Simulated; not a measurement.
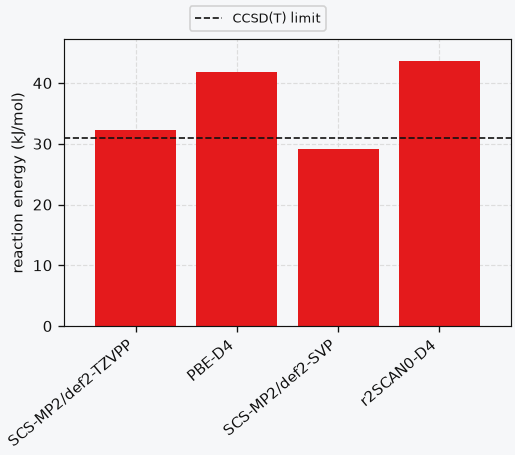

Electronic reaction energy of GeCl₄ ([Cl][Ge]([Cl])([Cl])[Cl]) + C₃H₉N (CCNC) → C₃H₈Cl₃GeN (CC[N](C)[Ge]([Cl])([Cl])[Cl]) + HCl (Cl) (SMILES in brackets) at several levels (functionals in def2-TZVPP unless a basis is named), isolated molecules at PBE0-D4 triple-zeta geometries, minima by their frequencies, no zero-point or thermal terms. The line is frozen-core CCSD(T) at the basis limit (MP2 extrapolated from triple and quadruple zeta, plus CCSD(T) less MP2 in a smaller set). The distance of SCS-MP2/def2-TZVPP and SCS-MP2/def2-SVP to the limit includes basis error.

### Which level comes closest to the line (CCSD(T) limit), and which misses most?

Closest SCS-MP2/def2-TZVPP (32.2 kJ/mol), against 31.0 kJ/mol; farthest r2SCAN0-D4 (43.7 kJ/mol).

### What do zero-point energy and temperature add?

Zero-point change −12.2 kJ/mol; at 298.15 K and 1 bar the CCSD(T) limit plus thermal terms gives an enthalpy of reaction of 22.9 and a free energy of 21.2 kJ/mol (harmonic PBE0-D4 modes, ideal gas).

Caveats: no scalar relativity up to krypton; outer-core shells are correlated without core-valence functions, which makes the correlated values less sure; one conformer of each flexible molecule.
